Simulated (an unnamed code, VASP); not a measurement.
# WSe2 (2H-WSe2 monolayer) in two plane-wave programs, part 2 of 3

Wanted: the spread between two codes on one cell, functional and k mesh.

VASP 6.6.1 and the unnamed code.

So far: Set-up; VASP: band structure, PBE with D3(BJ).

## Step 3: unnamed code: band structure, PBE with D3(BJ)

Level of this step: the unnamed code beside VASP: Kohn-Sham DFT, plane waves, PBE with D3(BJ) (unnamed code).

The unnamed code runs on its default PAW (the set named soft_2) files.

The same cell, functional, mesh and smearing now go to the unnamed code, which takes its cutoff from its data sets.

input.yaml reads:

```yaml
crystal:
  lattice:
    - [3.2786754056, 0.0, 0.0]
    - [-1.6393377028, 2.839416192, 0.0]
    - [0.0, 0.0, 22.0]
  atoms:
    - { symbol: W, position: [0.3333333333, 0.6666666667, 0.5] }
    - { symbol: Se, position: [0.6666666667, 0.3333333333, 0.423397475] }
    - { symbol: Se, position: [0.6666666667, 0.3333333333, 0.576602525] }
hamiltonian:
  xc: pbe
  pseudopotentials: { kind: paw }
  dispersion: d3bj
kpoints:
  mp_grid: { grid: [12, 12, 1] }
  band_path:
    path:
      - [0.0, 0.0, 0.0]
      - [0.03846, 0.0, 0.0]
      - [0.07692, 0.0, 0.0]
      - [0.15385, 0.0, 0.0]
      - [0.19231, 0.0, 0.0]
      - [0.26923, 0.0, 0.0]
      - [0.30769, 0.0, 0.0]
      - [0.34615, 0.0, 0.0]
      - [0.42308, 0.0, 0.0]
      - [0.46154, 0.0, 0.0]
      - [0.5, 0.0, 0.0]
      - [0.48718, 0.02564, 0.0]
      - [0.47436, 0.05128, 0.0]
      - [0.44872, 0.10256, 0.0]
      - [0.4359, 0.12821, 0.0]
      - [0.41026, 0.17949, 0.0]
      - [0.39744, 0.20513, 0.0]
      - [0.37179, 0.25641, 0.0]
      - [0.35897, 0.28205, 0.0]
      - [0.34615, 0.30769, 0.0]
      - [0.33333, 0.33333, 0.0]
      - [0.30769, 0.30769, 0.0]
      - [0.25641, 0.25641, 0.0]
      - [0.23077, 0.23077, 0.0]
      - [0.20513, 0.20513, 0.0]
      - [0.17949, 0.17949, 0.0]
      - [0.15385, 0.15385, 0.0]
      - [0.12821, 0.12821, 0.0]
      - [0.07692, 0.07692, 0.0]
      - [0.05128, 0.05128, 0.0]
      - [0.0, 0.0, 0.0]
    npoints: 1
scf:
  occupations: { method: gaussian, width: 0.03 }
  n_extra_bands: 7
efield:
  axis: 3
  dipole_correction: true
  ramp_width: 0.04
output:
  forces: true
  eigenvalues: true
```

On the command line:

```console
> dft run input.yaml --threads 4 --pin off --max-ram 9216MiB --backend cpu --events-out ev --progress --plain --runs-dir out
```

Numbers of over 12 decimals in the logs are rounded to 6 here.

What it wrote:

```text
scf.n_extra_bands = 7 over 23 filled bands (N_el = 46.0): the run solves 30 bands
Engine: dft, aarch64-unknown-linux-gnu
Pseudopotentials: kind: paw
Pseudopotential: W, paw, valence charge 14, recommended cutoff 420 eV (normal), W.paw
Pseudopotential: Se, paw, valence charge 16, recommended cutoff 420 eV (normal), Se.paw
Functional definition: PBE
  parameter kappa = 0.804
  parameter beta = 0.066725
  exchange = pbe_x(kappa = kappa, mu = beta*pi^2/3)
  correlation = pbe_c(beta = beta)
Crystal: 3 atoms, lattice volume = 204.810 Å³
Basis set: ecut = 420 eV, 4069 PW (Γ), exchange–correlation on 48×48×300 points (8 copies of the dense FFT grid, shifted against one another)
Bands: 30, of which v1, the nominal top of the filled ones, is band 23 counted from 1 (22 counted from 0)
Symmetry: 6 space group operations
k-points: 19 of 144 (time reversal used)
Non-local potential: W, projectors of the file, l = 0: 3, l = 1: 2, l = 2: 2, l = 3: 1
Non-local potential: Se, projectors of the file, l = 0: 2, l = 1: 2, l = 2: 3, l = 3: 1
PAW form: soft (Blöchl's): semilocal exchange-correlation on the pseudo side does not see the compensation charge
PAW one-centre angular grid: W, 590 points (default); XC on 64 Gauss nodes
PAW one-centre angular grid: Se, 590 points (default); XC on 64 Gauss nodes
Initial density: superposition of atomic densities (neutral atoms: chi_scale 0, normalization atom), corrected by the library's trained network
Initial wavefunctions: pseudopotential atomic-orbital guess
Functional: x = pbe(κ = 0.804, μ = 0.219515), c = pbe(β = 0.066725)
SCF iter   1: F=—  HF=-21325.654802 eV  |F-HF|=—  |Δ(HF+E_count)|=         —  Δρ=2.58e-3  dr2=4.89e-3  ethr=1.77e-3  p=0.000 e·Å  D=9.29e-14 V/Å  ΔV_dip=-0.00 eV  dr2_dipole=5.29e-9  V_vac-E_F(+/−)=4.26/4.26 eV  ⟨swp⟩=9.7  Hψ=2907  notcnv=0  defer=1
efield: sawtooth ramp at fractional position 0.9800 (placed from the atoms, in the widest stretch of the axis that holds none; the zero of the levels goes with the place), width 0.0400; the density the first Hamiltonian is built on has a dipole p = 0.000 e·Å; the dipole correction subtracts the counter field D = 9.29e-14 V/Å, which shifts the + side's vacuum level by -0.00 eV against the − side's; the planar-averaged density in the ramp window peaks in size at 1.5e-5 e/Å³
preconditioner: auto → none  [insulator: Δε(μ)=1.661 eV  Ē_g=9.747 eV  σ=0.030 eV  W_gap=1.00  n_scr=14 (ndim 8)  ℏωp=11.0 eV  f_vac=0.688  D(μ)=0.00/eV (n_scr^D=0)  ε∞_Penn≈2.3]
SCF iter   2: F=—  HF=-21325.659536 eV  |F-HF|=—  |Δ(HF+E_count)|=   4.73e-3  Δρ=1.48e-3  dr2=5.35e-3  ethr=1.06e-5  p=-0.000 e·Å  D=-4.83e-5 V/Å  ΔV_dip=0.00 eV  dr2_dipole=2.19e-7  V_vac-E_F(+/−)=4.19/4.19 eV  ⟨swp⟩=2.6  Hψ=1055  notcnv=0  defer=49
SCF iter   3: F=—  HF=-21325.661657 eV  |F-HF|=—  |Δ(HF+E_count)|=   2.12e-3  Δρ=1.32e-3  dr2=9.87e-3  ethr=1.06e-5  p=0.000 e·Å  D=1.82e-4 V/Å  ΔV_dip=-0.00 eV  dr2_dipole=2.40e-6  V_vac-E_F(+/−)=4.29/4.30 eV  ⟨swp⟩=2.0  Hψ=740  notcnv=0  defer=49
SCF iter   4: F=—  HF=-21325.660578 eV  |F-HF|=—  |Δ(HF+E_count)|=   1.08e-3  Δρ=7.40e-4  dr2=5.24e-4  ethr=1.06e-5  p=-0.000 e·Å  D=-1.23e-4 V/Å  ΔV_dip=0.00 eV  dr2_dipole=1.02e-6  V_vac-E_F(+/−)=4.24/4.24 eV  ⟨swp⟩=2.0  Hψ=711  notcnv=0  defer=49
SCF iter   5: F=—  HF=-21325.661299 eV  |F-HF|=—  |Δ(HF+E_count)|=   7.20e-4  Δρ=1.74e-4  dr2=7.26e-4  ethr=1.14e-6  p=0.002 e·Å  D=1.65e-3 V/Å  ΔV_dip=-0.04 eV  dr2_dipole=1.97e-4  V_vac-E_F(+/−)=4.21/4.24 eV  ⟨swp⟩=2.1  Hψ=736  notcnv=0  defer=49
SCF iter   6: F=—  HF=-21325.661226 eV  |F-HF|=—  |Δ(HF+E_count)|=   7.23e-5  Δρ=4.50e-5  dr2=9.95e-6  ethr=1.14e-6  p=-0.000 e·Å  D=-1.51e-4 V/Å  ΔV_dip=0.00 eV  dr2_dipole=1.25e-6  V_vac-E_F(+/−)=4.23/4.22 eV  ⟨swp⟩=2.0  Hψ=575  notcnv=0  defer=49
SCF iter   7: F=—  HF=-21325.661191 eV  |F-HF|=—  |Δ(HF+E_count)|=   3.53e-5  Δρ=2.05e-5  dr2=6.62e-7  ethr=2.16e-8  p=-0.000 e·Å  D=-1.76e-5 V/Å  ΔV_dip=0.00 eV  dr2_dipole=3.84e-8  V_vac-E_F(+/−)=4.23/4.23 eV  ⟨swp⟩=2.0  Hψ=665  notcnv=0  defer=49
SCF iter   8: F=—  HF=-21325.661191 eV  |F-HF|=—  |Δ(HF+E_count)|=   3.02e-7  Δρ=4.32e-6  dr2=1.86e-7  ethr=1.44e-9  p=0.000 e·Å  D=9.25e-6 V/Å  ΔV_dip=-0.00 eV  dr2_dipole=3.18e-8  V_vac-E_F(+/−)=4.23/4.23 eV  ⟨swp⟩=2.6  Hψ=1030  notcnv=0  defer=49
SCF iter   9: F=-21325.661191 eV  HF=-21325.661191 eV  |F-HF|=2.24e-8  |Δ(HF+E_count)|=   3.22e-8  Δρ=1.79e-6  dr2=1.73e-8  ethr=2.17e-10  p=0.000 e·Å  D=3.14e-6 V/Å  ΔV_dip=-0.00 eV  dr2_dipole=2.93e-9  V_vac-E_F(+/−)=4.23/4.23 eV  ⟨swp⟩=12.3  Hψ=2499  notcnv=0
SCF 1 converged in 9 iterations: F = -21325.661191 eV  dr2 = 1.73e-8
  greatest PAW one-centre occupation: 1.000 electrons in one spin orbital (limit 2), on the Se atom at site 2 (counted from 0), in its partial waves of l = 2
NSCF: frozen V_eff on 31 k-points
efield: sawtooth ramp at fractional position 0.9800 (kept from the solve that this one continues, or follows in the run), width 0.0400; the density the first Hamiltonian is built on has a dipole p = 0.000 e·Å; the dipole correction subtracts the counter field D = 3.14e-6 V/Å, which shifts the + side's vacuum level by -0.00 eV against the − side's; the planar-averaged density in the ramp window peaks in size at 1.2e-5 e/Å³
SCF converged after 9 iterations
Free energy (F): -21325.661191 eV
Harris-Foulkes:  -21325.661191 eV  (|F-HF|=2.24e-8)
Internal energy: -21325.661191 eV  (E = F + TS)
E sigma→0 (E₀):  -21325.661191 eV
Fermi energy:    1.029442 eV
Dipole field:    D = -0.000069 V/Å  (p = -0.000078 e·Å, saw-weighted, corrected)
Work function:   Φ+ = 4.2286 eV   Φ− = 4.2271 eV
Levels:          The Fermi level and band energies are counted from a zero that moves with the ramp; work functions are not
--- Per-component energies (eV) ---
  E_band       = -1413.487627
  E_kinetic    = 689.279843
  E_local      = -49426.854552  (includes V_loc(G=0)·N_el)
  E_nonlocal   = -1189.951189
  E_hartree    = 24319.211150
  E_xc         = -476.311872
  E_vxc        = -436.452938  (∫ρ·V_xc dr)
  E_paw        = -12385.546184  (= ΣΔE_a)
  E_vpaw       = 312.067683  (= ΣTr[D̂ρ^β])
  E_aug_tail   = -0.001259  (compensation charges beyond the density's cutoff)
  E_efield     = 0.000000  (sawtooth field / dipole correction)
  E_vefield    = 0.000000  (∫n·V_field dr)
  E_ewald      = 17145.529806
  E_disp       = -1.016936  (pairwise vdW)
  E_smearing   = -0.000000  (= −TS)
  E_closure    = 0.000000  (closes the sum)
  Σ components = -21325.661191   (vs F -21325.661191, Δ=0.00e0)
--- Forces (eV/Å), atoms counted from 1 ---
  atom   1  W      0.00000000    -0.00000000     0.00003054
  atom   2  Se    -0.00000000     0.00000000    -0.03504973
  atom   3  Se     0.00000000     0.00000000     0.03503428
  max |Σ_I F_I| component: 1.51e-5 eV/Å
--- Band table (eV; the first three rows and the last of 19) ---
  k-point 0: bands = [... 19 lower, -2.0772, -0.9499, -0.9499, -0.2395, 3.2176, 3.2176, 3.3682, 3.3682, ... 3 higher]
  k-point 1: bands = [... 19 lower, -1.9835, -1.1305, -0.9423, -0.2616, 2.8992, 2.9717, 3.2307, 3.3988, ... 3 higher]
  k-point 2: bands = [... 19 lower, -1.6979, -1.5521, -1.1327, -0.4145, 2.2862, 2.7734, 2.9227, 3.8011, ... 3 higher]
  k-point 18: bands = [... 19 lower, -3.5428, -3.1415, -2.2108, 0.2052, 1.9017, 2.9750, 3.7486, 5.2392, ... 3 higher]
```

It took 7.7 s on 4 threads of Arm Neoverse N1, shared host; peak memory 0.51 GiB; 29 s of CPU time.

In the SCF lines HF is the Harris–Foulkes energy and dr2 the Hartree energy of the density residual, in eV; the loop may stop once dr2 is under the threshold and the program's other checks hold. Hψ counts applications of the Hamiltonian.

## Step 4: Differences

Known differences besides the PAW data sets themselves: the data sets hold 46 valence electrons in the unnamed code (default PAW (the set named soft_2) files) and 18 in VASP; the cutoff is 420 eV in the unnamed code and 350 eV in VASP (PREC = Normal). Total energies have different zeros and are not compared.

The two programs side by side:

```
                     quantity  unnamed  VASP  difference
gap over the path points (eV)   1.645  1.640      +0.006
```

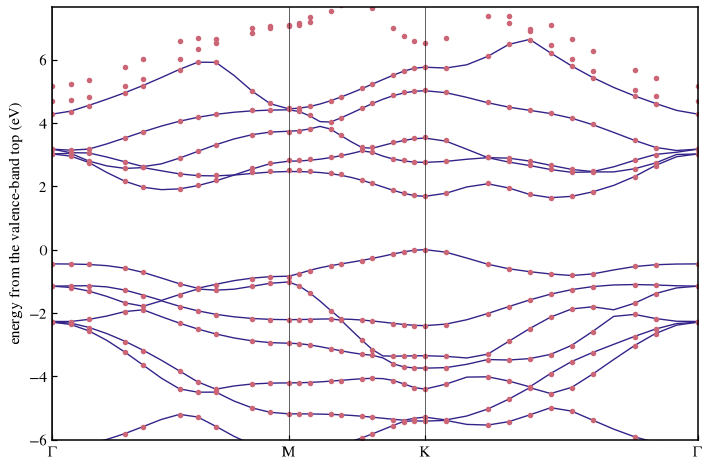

Bands from VASP (lines) and levels from the unnamed code (dots). Dots without a line are higher empty bands that the VASP plot leaves out.

Levels at points of the path, from each program's valence-band top (eV; 4 filled, then empty):

```
k (reciprocal lattice)                                 unnamed                                    VASP
     0.000 0.000 0.000  -2.28 -1.16 -1.16 -0.45 3.01 3.01 3.16  -2.27 -1.15 -1.15 -0.45 3.02 3.02 3.17
     0.038 0.000 0.000  -2.27 -1.20 -1.15 -0.45 2.95 3.03 3.05  -2.27 -1.19 -1.15 -0.45 2.95 3.04 3.06
     0.077 0.000 0.000  -2.20 -1.31 -1.15 -0.46 2.75 2.79 3.04  -2.20 -1.31 -1.14 -0.47 2.75 2.80 3.05
     0.154 0.000 0.000  -1.96 -1.69 -1.29 -0.58 2.15 2.57 2.77  -1.96 -1.68 -1.28 -0.59 2.16 2.56 2.77
     0.192 0.000 0.000  -1.90 -1.79 -1.45 -0.71 1.97 2.60 2.62  -1.90 -1.79 -1.44 -0.72 1.97 2.59 2.62
     0.269 0.000 0.000  -2.33 -1.80 -1.42 -1.08 1.93 2.40 2.90  -2.32 -1.79 -1.42 -1.08 1.92 2.39 2.89
     0.308 0.000 0.000  -2.51 -1.95 -1.25 -1.22 2.03 2.35 3.11  -2.50 -1.93 -1.24 -1.22 2.02 2.34 3.10
     0.346 0.000 0.000  -2.67 -2.06 -1.28 -1.10 2.19 2.35 3.32  -2.66 -2.04 -1.28 -1.09 2.17 2.33 3.31
     0.423 0.000 0.000  -2.89 -2.19 -1.16 -0.91 2.44 2.57 3.63  -2.88 -2.17 -1.16 -0.90 2.41 2.55 3.63
     0.462 0.000 0.000  -2.94 -2.22 -1.06 -0.87 2.48 2.74 3.70  -2.94 -2.20 -1.06 -0.85 2.45 2.72 3.71
```

At this near-relaxed geometry the largest component of a force difference is 44 meV/Å. Among the levels compared (up to four filled and three empty ones at each point), filled levels agree within 16 meV and empty ones within 36 meV.

## Step 5: Further runs

The difference is large enough to ask for its cause, so further runs change the set-up of one program at a time, as the table lists.

```
                                        run  r.m.s. force difference (meV/Å)
                                   as above                               21
   unnamed's larger PAW set (cutoff 880 eV)                               25
norm-conserving potentials (cutoff 1170 eV)                               25
```

Wall times of the further runs, in the table's order: the unnamed code 38 s and the unnamed code 46 s, on 4 threads of Arm Neoverse N1, shared host.

## Step 6: unnamed code: band structure, PBE with D3(BJ), spin-orbit coupling

The same path points are solved in both programs, so levels can be compared one by one.

input.yaml: that of step 3 with these lines changed.

```diff
@@ -11,4 +11,7 @@
   xc: pbe
-  pseudopotentials: { kind: paw }
+  pseudopotentials: { kind: paw_fr }
   dispersion: d3bj
+magnetization:
+  noncollinear: true
+  spin_orbit: true
 kpoints:
@@ -51,3 +54,3 @@
   occupations: { method: gaussian, width: 0.03 }
-  n_extra_bands: 7
+  n_extra_bands: 14
 efield:
```

What it wrote:

```text
[...]
non-collinear run that drives no moment, with spin-orbit: no starting moment large enough to seed its density (crystal.atoms[].spin), no starting occupations that ask for one, no magnetisation constraint and no magnetic field, so the semilocal B_xc is pinned to zero
Crystal: 3 atoms, lattice volume = 204.810 Å³
[...]
k-point 1: bands = [... 42 lower, -0.8634, -0.8634, -0.1795, -0.1795, 2.8627, 2.8627, 2.9770, 2.9770, ... 10 higher]
  k-point 2: bands = [... 42 lower, -1.1094, -1.1094, -0.3589, -0.3589, 2.2804, 2.2805, 2.7885, 2.7885, ... 10 higher]
  k-point 18: bands = [... 42 lower, -2.2596, -2.1815, -0.0050, 0.4488, 1.8539, 1.9007, 3.0011, 3.0036, ... 10 higher]
[key lines of the parts left out:]
SCF converged after 11 iterations
Magnetization: |M| = 0.0000 μB,  M = (+0.0000, +0.0000, +0.0000) μB
Free energy (F): -21350.589480 eV
Fermi energy:    1.104344 eV
Dipole field:    D = -0.000045 V/Å  (p = -0.000051 e·Å, saw-weighted, corrected)
Work function:   Φ+ = 4.1531 eV   Φ− = 4.1521 eV
```

Elapsed: 59 s, on 4 threads; peak memory 1.3 GiB.

## Step 7: VASP: band structure, PBE with D3(BJ), spin-orbit coupling

The same cell, functional, mesh and smearing now go to VASP, with its own data sets and cutoff.

INCAR reads:

```
SYSTEM = WSe2
PREC = Normal
ENCUT = 350
EDIFF = 1E-06
NELM = 120
ISMEAR = 0
SIGMA = 0.03
LREAL = .FALSE.
ALGO = Fast
GGA = PE
IVDW = 12
LNONCOLLINEAR = .TRUE.
MAGMOM = 0 0 0 0 0 0 0 0 0
NBANDS = 30
GGA_COMPAT = .FALSE.
LASPH = .TRUE.
LSORBIT = .TRUE.
LMAXMIX = 4
LWAVE = .FALSE.
LCHARG = .FALSE.
KPAR = 4
IDIPOL = 3
LDIPOL = .TRUE.
DIPOL = 0.5 0.5 0.5
```

POSCAR reads:

```
WSe2
1.0
    3.2786754056      0.0000000000      0.0000000000
   -1.6393377028      2.8394161920      0.0000000000
    0.0000000000      0.0000000000     22.0000000000
W Se
1 2
Direct
    0.3333333333      0.6666666667      0.5000000000
    0.6666666667      0.3333333333      0.4233974750
    0.6666666667      0.3333333333      0.5766025250
```

KPOINTS reads:

```
Automatic mesh
0
Gamma
12 12 1
0 0 0
```

KPOINTS_OPT reads:

```
Line mode
14
Line-mode
Reciprocal
  0.00000000   0.00000000   0.00000000 GAMMA
  0.50000000   0.00000000   0.00000000 M

  0.50000000   0.00000000   0.00000000 M
  0.33333333   0.33333333   0.00000000 K

  0.33333333   0.33333333   0.00000000 K
  0.00000000   0.00000000   0.00000000 GAMMA
```

PAW data sets: W and Se (PBE family, release 64).

On the command line:

```console
> mpirun -np 4 vasp_ncl
```

What it wrote:

```text
[banner, memory and clock lines left out]
running    4 mpi-ranks, on    1 nodes
[...]
LDA part: xc-table for (Slater+PW92), standard interpolation
 POSCAR, INCAR and KPOINTS ok, starting setup
[...]
entering main loop
       N       E                     dE             d eps       ncg     rms          rms(c)
DAV:   1     0.110569093809E+03    0.11057E+03   -0.49115E+03  1892   0.652E+02
DAV:   2    -0.830488085954E+01   -0.11887E+03   -0.11234E+03  2820   0.159E+02
DAV:   3    -0.225548823280E+02   -0.14250E+02   -0.14126E+02  2544   0.624E+01
DAV:   4    -0.228732282745E+02   -0.31835E+00   -0.31678E+00  2422   0.113E+01
[...]
RMM:  22    -0.218652213555E+02   -0.72144E-05   -0.40437E-07  1787   0.265E-03    0.360E-03
RMM:  23    -0.218652227802E+02   -0.14247E-05   -0.29832E-07  1525   0.320E-03    0.346E-04
RMM:  24    -0.218652235028E+02   -0.72258E-06   -0.66350E-08  1288   0.158E-03
   1 F= -.22882052E+02 E0= -.22882052E+02  d E =-.180743E-11  mag=     0.0000     0.0000    -0.0000
 Start KPOINTS_OPT (optional k-point list driver)
k-point batch [1-31\42]
       N       E                     dE             ncg
DAV:   1    -0.494731285048E+01   -0.12835E+05     1876
DAV:   2    -0.367202868036E+04   -0.36671E+04     2790
DAV:   3    -0.411529159377E+04   -0.44326E+03     2466
DAV:   4    -0.412552043512E+04   -0.10229E+02     2428
DAV:   5    -0.412572326447E+04   -0.20283E+00     2394
DAV:   6    -0.412572863384E+04   -0.53694E-02     2382
DAV:   7    -0.412572879950E+04   -0.16567E-03     2474
DAV:   8    -0.412572880518E+04   -0.56734E-05     2126
DAV:   9    -0.412572880542E+04   -0.24069E-06     1718
k-point batch [32-42\42]
       N       E                     dE             ncg
DAV:   1     0.110555281670E+05   -0.23153E+04      684
DAV:   2     0.991049080986E+04   -0.11450E+04      978
DAV:   3     0.974366486290E+04   -0.16683E+03      880
DAV:   4     0.973889392757E+04   -0.47709E+01      922
DAV:   5     0.973878819788E+04   -0.10573E+00      848
DAV:   6     0.973878497624E+04   -0.32216E-02      868
DAV:   7     0.973878484702E+04   -0.12922E-03      864
DAV:   8     0.973878484228E+04   -0.47448E-05      836
DAV:   9     0.973878484213E+04   -0.15379E-06      624
```

Hardware: 4 MPI ranks of Intel Xeon 6975P-C (Granite Rapids), shared host.

From OUTCAR (step 7):

```text
 Edisp (eV)   -1.01683

  Total      -0.00089    -0.00089    -0.07541    -0.00000     0.00000     0.00000
  in kB      -0.00699    -0.00699    -0.58991    -0.00000     0.00000     0.00000
  external pressure =       -0.20 kB  Pullay stress =        0.00 kB

 POSITION                                       TOTAL-FORCE (eV/Angst)
 -----------------------------------------------------------------------------------
     -0.00000      1.89294     11.00000        -0.000000     -0.000000      0.000000
      1.63934      0.94647      9.31474         0.000000      0.000000      0.000765
      1.63934      0.94647     12.68526         0.000000     -0.000000     -0.000765
 -----------------------------------------------------------------------------------
    total drift:                                0.000001     -0.000001     -0.000000

  FREE ENERGIE OF THE ION-ELECTRON SYSTEM (eV)
  ---------------------------------------------------
  free  energy   TOTEN  =       -22.8820524086 eV

  energy  without entropy=      -22.8820524086  energy(sigma->0) =      -22.88205241

[... 1 part as in an earlier step ...]

[... 2 further parts left out ...]
[key lines of the parts left out:]
E-fermi :  -1.7037
```

[end of part 2 of 3]

[Lines on the potential files, build, host, timing and source positions are cut from VASP's logs without a mark.]

[Logs are printed without paths, hosts, clocks, repeated set-up lines and the standing remarks that a program may print on its own settings, such as how far it seeks lower states.]

[Hosts, paths, dates, database ids (printed as entryN), source tags and the programs' standing remarks are cut or masked in the printed files.]
